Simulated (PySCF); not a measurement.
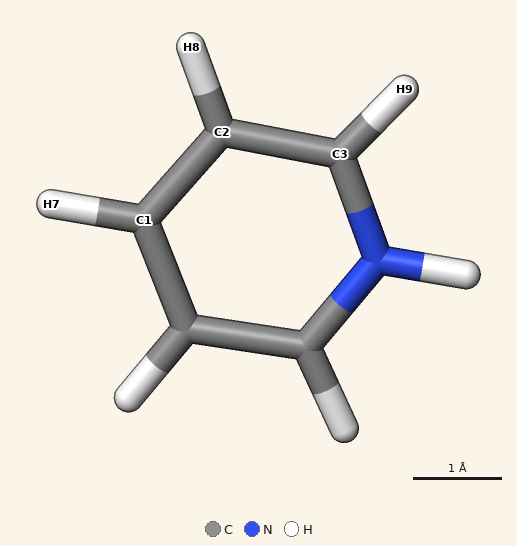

The structure (stick view, seen at a tilt; atoms are numbered from 1 in the order of the input).

## C5H6N (charge +1): NMR shielding calculation

C5H6N, charge +1, SMILES c1cc[nH+]cc1, computed with GIAO PBE/6-31G NMR shielding, non-relativistic, gas phase (PySCF 2.14.0).

The geometry comes from this level: GFN2-xTB. It belongs to a series of runs on one base structure; here: PBE/6-31G; level_shift 0.1. Figures and captions count atoms from 1; the log counts them from 0 in places.

Input:
```
{"job": {"kind": "nmr", "xc": "PBE", "basis": "6-31G", "pop": true, "scf": {"level_shift": 0.1}}, "charge": 1, "multiplicity": 1}
C      1.389274    -0.009469     0.025656
C      0.695821     1.196595     0.018216
C     -0.684373     1.176941    -0.010637
N     -1.334401     0.008924    -0.029785
C     -0.699706    -1.167649    -0.022612
C      0.680053    -1.206116     0.006264
H      2.468568    -0.016690     0.047436
H      1.220153     2.139106     0.033987
H     -1.272925     2.082934    -0.017975
H     -2.353009     0.015785    -0.050694
H     -1.300114    -2.065511    -0.039044
H      1.191858    -2.155534     0.013161
```

The first line tells a small driver script what to run in PySCF; the rest is the geometry in Å.

Run on 1 CPU thread, shared host.

Command:
```bash
OMP_NUM_THREADS=1 python <driver script> task.json out
```

Output:
```
final grid: 99264 points
cycle   1  E = -248.2500658526  dE =  1.160e+00  |g| = 3.122e-01  |ddm| = 3.472e+00
cycle   2  E = -248.2013472202  dE =  4.872e-02  |g| = 5.469e-01  |ddm| = 1.032e+00
cycle   3  E = -248.2766908140  dE = -7.534e-02  |g| = 1.117e-01  |ddm| = 4.321e-01
cycle   4  E = -248.2813306293  dE = -4.640e-03  |g| = 2.425e-02  |ddm| = 1.656e-01
cycle   5  E = -248.2814730693  dE = -1.424e-04  |g| = 1.193e-02  |ddm| = 3.524e-02
cycle   6  E = -248.2815041626  dE = -3.109e-05  |g| = 4.515e-03  |ddm| = 1.587e-02
cycle   7  E = -248.2815100762  dE = -5.914e-06  |g| = 1.243e-03  |ddm| = 5.324e-03
cycle   8  E = -248.2815104996  dE = -4.234e-07  |g| = 3.070e-04  |ddm| = 1.082e-03
cycle   9  E = -248.2815105348  dE = -3.523e-08  |g| = 6.106e-05  |ddm| = 3.388e-04
cycle  10  E = -248.2815105366  dE = -1.792e-09  |g| = 1.106e-05  |ddm| = 8.379e-05
cycle  11  E = -248.2815105367  dE = -7.475e-11  |g| = 3.577e-06  |ddm| = 2.227e-05
level shift removed, Fock matrix diagonalised once more
converged SCF energy = -248.2815105367

GIAO shielding tensors (ppm)
atom      isotropic    diamagn.    paramagn.     s11        s22        s33       span
  0 C       54.572     257.698    -203.125    -46.952     12.753    197.917    244.869
  1 C       70.691     257.667    -186.976    -23.602     43.615    192.059    215.661
  2 C       66.295     257.474    -191.180    -17.888     44.608    172.164    190.052
  3 N       86.234     333.611    -247.377    -43.392     69.093    232.999    276.391
  4 C       66.305     257.466    -191.162    -17.867     44.601    172.180    190.047
  5 C       70.701     257.670    -186.969    -23.612     43.642    192.072    215.684
  6 H       23.775      27.911      -4.135     21.484     23.089     26.753      5.269
  7 H       24.204      27.839      -3.635     21.569     24.313     26.730      5.161
  8 H       24.281      28.122      -3.841     20.865     25.460     26.517      5.652
  9 H       22.630      29.730      -7.100     16.741     23.605     27.542     10.801
 10 H       24.285      28.127      -3.842     20.867     25.465     26.522      5.655
 11 H       24.204      27.840      -3.635     21.571     24.311     26.731      5.159
```

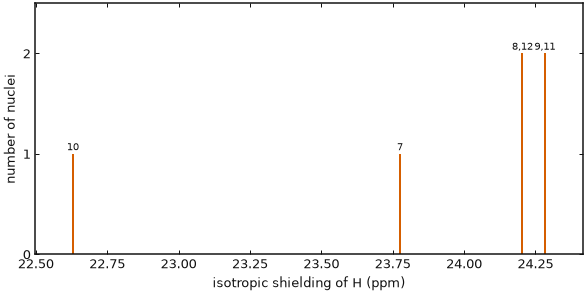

Isotropic shieldings of the hydrogen nuclei in this fixed geometry, labelled by atom number; shielding grows to the right, so chemical shift grows to the left. The least shielded is H10 (22.6 ppm), the most shielded H11 (24.3 ppm).

Key numbers:

```json
{"quantity": "outcome", "value": "converged"}
{"quantity": "total energy", "value": "−248.281511 hartree"}
{"quantity": "HOMO", "value": "−12.38 eV"}
{"quantity": "LUMO", "value": "−7.71 eV"}
{"quantity": "isotropic shielding, C", "value": "54.6 to 70.7 ppm"}
{"quantity": "isotropic shielding, N", "value": "86.2 ppm"}
{"quantity": "isotropic shielding, H", "value": "22.6 to 24.3 ppm"}
{"quantity": "wall time", "value": "9.2 s"}
{"quantity": "peak memory", "value": "0.51 GiB"}
```

Notes:

Settings chosen away from the usual ones: PBE/6-31G; level_shift 0.1.

Hardware: one thread of Arm Neoverse V1. The machine was shared with other jobs.
